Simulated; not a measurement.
**An O vacancy in rutile SnO2, 71 atoms, charge 0**

Aim: the barrier for an atom's jump, from a relaxed start and a climbing-image band; single points by other levels frame it (PBEsol and HSE06).

Program: an electronic-structure code, PAW, plane waves. These are calculated values, not measurements.

## Step 1: Starting point

71 atoms (24 Sn, 47 O); a = 9.538 Å, b = 9.538 Å, c = 9.636 Å, α = 90.00°, β = 90.00°, γ = 90.00°. All atoms were shaken off their sites by about 0.02 Å along each axis. Defect site 1: (0.597, 0.403, 0.500).

The runs, in order: (2) PBEsol relaxation at the single k point (¼, ¼, ¼), on 1 × NVIDIA GB200 with 8 threads of Arm Neoverse-V2; (3) HSE06 single point at the single k point (¼, ¼, ¼), on 1 × NVIDIA GB200 with 8 threads of Arm Neoverse-V2; (4) PBEsol band at the single k point (¼, ¼, ¼), on 1 × NVIDIA GB200 with 8 threads of Arm Neoverse-V2; (5) HSE06 single point at the single k point (¼, ¼, ¼), on 1 × NVIDIA GB200 with 8 threads of Arm Neoverse-V2.

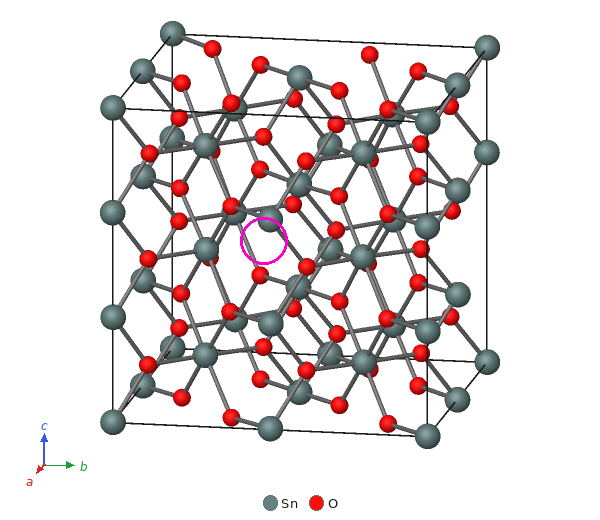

The starting cell, seen slightly off an axis (tin teal, oxygen red). Rings mark the defect. Atoms on faces are repeated.

## Step 2: PBEsol relaxation in the fixed cell

The input, in.yaml:

```yaml
crystal:
  lattice:
    - [9.538092, 0.000000, 0.000000]
    - [0.000000, 9.538092, 0.000000]
    - [0.000000, 0.000000, 9.636303]
  atoms:
    - { symbol: Sn, position: [0.000167, 0.001327, 0.001228] }
    - { symbol: Sn, position: [0.994165, 0.000743, 0.333971] }
    - { symbol: Sn, position: [0.999278, 0.999865, 0.667605] }
    - { symbol: Sn, position: [0.003423, 0.501749, 0.004349] }
    - { symbol: Sn, position: [0.999899, 0.502846, 0.336572] }
    - { symbol: Sn, position: [0.995940, 0.500083, 0.667069] }
    - { symbol: Sn, position: [0.499520, 0.001078, 0.999427] }
    - { symbol: Sn, position: [0.498711, 0.002406, 0.333603] }
    - { symbol: Sn, position: [0.500286, 0.002141, 0.665156] }
    - { symbol: Sn, position: [0.499252, 0.499182, 0.000583] }
    - { symbol: Sn, position: [0.502590, 0.496278, 0.335656] }
    - { symbol: Sn, position: [0.499062, 0.498545, 0.661019] }
    - { symbol: Sn, position: [0.251595, 0.248210, 0.162537] }
    - { symbol: Sn, position: [0.250422, 0.244540, 0.501374] }
    - { symbol: Sn, position: [0.251834, 0.246348, 0.832490] }
    - { symbol: Sn, position: [0.251697, 0.750465, 0.166897] }
    - { symbol: Sn, position: [0.250865, 0.751527, 0.501558] }
    - { symbol: Sn, position: [0.250207, 0.746839, 0.836406] }
    - { symbol: Sn, position: [0.752249, 0.247908, 0.167096] }
    - { symbol: Sn, position: [0.750775, 0.250537, 0.502275] }
    - { symbol: Sn, position: [0.751830, 0.247983, 0.833507] }
    - { symbol: Sn, position: [0.751177, 0.751811, 0.166731] }
    - { symbol: Sn, position: [0.751044, 0.747546, 0.501505] }
    - { symbol: Sn, position: [0.747357, 0.749484, 0.830953] }
    - { symbol: O, position: [0.151393, 0.156774, 0.995179] }
    - { symbol: O, position: [0.152371, 0.148439, 0.331313] }
    - { symbol: O, position: [0.150203, 0.153505, 0.669092] }
    - { symbol: O, position: [0.151472, 0.656230, 0.998800] }
    - { symbol: O, position: [0.152365, 0.651115, 0.334701] }
    - { symbol: O, position: [0.154607, 0.657634, 0.665103] }
    - { symbol: O, position: [0.651489, 0.154162, 0.004099] }
    - { symbol: O, position: [0.650168, 0.151994, 0.334662] }
    - { symbol: O, position: [0.652970, 0.148095, 0.670033] }
    - { symbol: O, position: [0.652477, 0.655139, 0.002563] }
    - { symbol: O, position: [0.656357, 0.656464, 0.333395] }
    - { symbol: O, position: [0.655118, 0.654406, 0.668240] }
    - { symbol: O, position: [0.348093, 0.346598, 0.999531] }
    - { symbol: O, position: [0.346459, 0.345417, 0.329429] }
    - { symbol: O, position: [0.348381, 0.344871, 0.666537] }
    - { symbol: O, position: [0.343568, 0.846873, 0.999784] }
    - { symbol: O, position: [0.346208, 0.847212, 0.328371] }
    - { symbol: O, position: [0.347989, 0.846952, 0.666489] }
    - { symbol: O, position: [0.850868, 0.349266, 0.996236] }
    - { symbol: O, position: [0.849366, 0.344757, 0.332581] }
    - { symbol: O, position: [0.845265, 0.348130, 0.667483] }
    - { symbol: O, position: [0.846428, 0.846497, 0.997645] }
    - { symbol: O, position: [0.847938, 0.843898, 0.332135] }
    - { symbol: O, position: [0.847278, 0.847203, 0.665187] }
    - { symbol: O, position: [0.098817, 0.402931, 0.168247] }
    - { symbol: O, position: [0.096639, 0.402264, 0.498975] }
    - { symbol: O, position: [0.094126, 0.405128, 0.833941] }
    - { symbol: O, position: [0.094866, 0.902313, 0.163697] }
    - { symbol: O, position: [0.098065, 0.907399, 0.501249] }
    - { symbol: O, position: [0.094945, 0.900839, 0.832833] }
    - { symbol: O, position: [0.598032, 0.403292, 0.163503] }
    - { symbol: O, position: [0.593860, 0.402263, 0.831073] }
    - { symbol: O, position: [0.596842, 0.904196, 0.165793] }
    - { symbol: O, position: [0.599179, 0.903713, 0.497636] }
    - { symbol: O, position: [0.597718, 0.902392, 0.831187] }
    - { symbol: O, position: [0.402882, 0.098186, 0.164391] }
    - { symbol: O, position: [0.404146, 0.098371, 0.504070] }
    - { symbol: O, position: [0.405228, 0.098851, 0.833015] }
    - { symbol: O, position: [0.403469, 0.600393, 0.168129] }
    - { symbol: O, position: [0.402840, 0.597004, 0.498038] }
    - { symbol: O, position: [0.401257, 0.597426, 0.834083] }
    - { symbol: O, position: [0.907393, 0.094312, 0.166124] }
    - { symbol: O, position: [0.904076, 0.094684, 0.502304] }
    - { symbol: O, position: [0.903682, 0.098878, 0.837441] }
    - { symbol: O, position: [0.904087, 0.597823, 0.169769] }
    - { symbol: O, position: [0.903690, 0.598949, 0.499496] }
    - { symbol: O, position: [0.905043, 0.596485, 0.835792] }
  symmetry: { detect: false }
kpoints:
  mp_grid: { grid: [1, 1, 1], shift: [0.25, 0.25, 0.25] }
hamiltonian:
  xc: pbesol
scf:
  occupations: { method: fermi_dirac, width: 0.01 }
relax:
  f_tol: 0.03
  max_steps: 80
  escape_saddle: false
  adjacent_minimum: "off"
output:
  forces: true
  eigenvalues: true
  populations: true
```

Launch:

```sh
$ dft run in.yaml --threads 8 --pin off --max-ram 118750MiB --runs-dir r --events-out ev --progress --plain --backend cuda --devices 0, --max-vram 170GiB
```

Only the run's report was kept, not its log:

```tsv
item	value
plane waves	17113
k points	1
bands	380
electrons	618
SCF iterations of the last step	6
free energy (eV)	-169154.5386
E at zero smearing (eV)	-169154.5386
Fermi energy (eV)	10.702
largest force (eV/Å)	0.022 on atom 12
```

Run time: 4 s. Hardware: 1 × NVIDIA GB200 with 8 threads of Arm Neoverse-V2, shared host; peak host memory 1.9 GiB.

Recorded steps of the relaxation:

```tsv
accepted step	energy change (eV)	largest force component (eV/Å)	SCF cycles
1	0.000	1.280	6
2	-0.675	0.562	6
3	-0.784	0.074	6
4	-0.786	0.035	7
5	-0.787	0.014	6
```

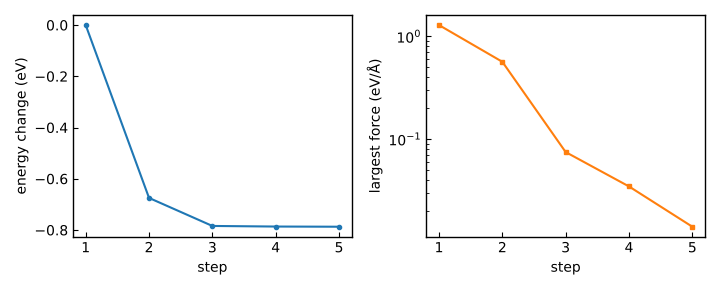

Energy and largest force component along the relaxation.

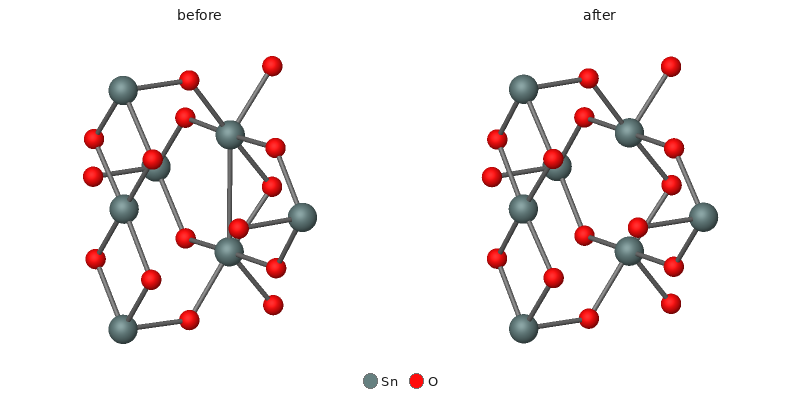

The atoms within about 4 Å of the defect, before and after.

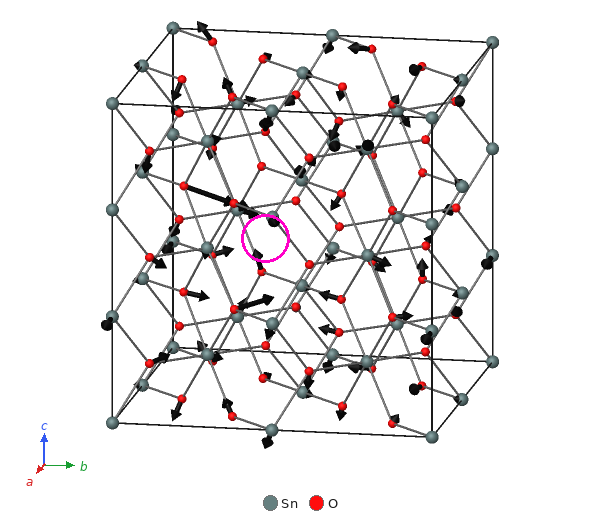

The relaxed cell; black arrows show the larger shifts of the atoms, drawn 15 times longer.

Neighbours of the vacant site, before and after:

```tsv
atom	before (Å)	after (Å)	own shift (Å)
Sn11	2.026	2.039	0.016
Sn12	2.026	2.041	0.051
Sn20	2.067	2.073	0.024
O64	2.616	2.615	0.019
O33	2.981	2.878	0.108
O44	2.952	2.880	0.092
O32	2.922	2.887	0.049
O45	2.914	2.887	0.034
```

Top filled level 10.013 eV, lowest empty level 11.391 eV: 1.38 eV apart at the single k point (¼, ¼, ¼).

(Part 1 of 3 ends here.)
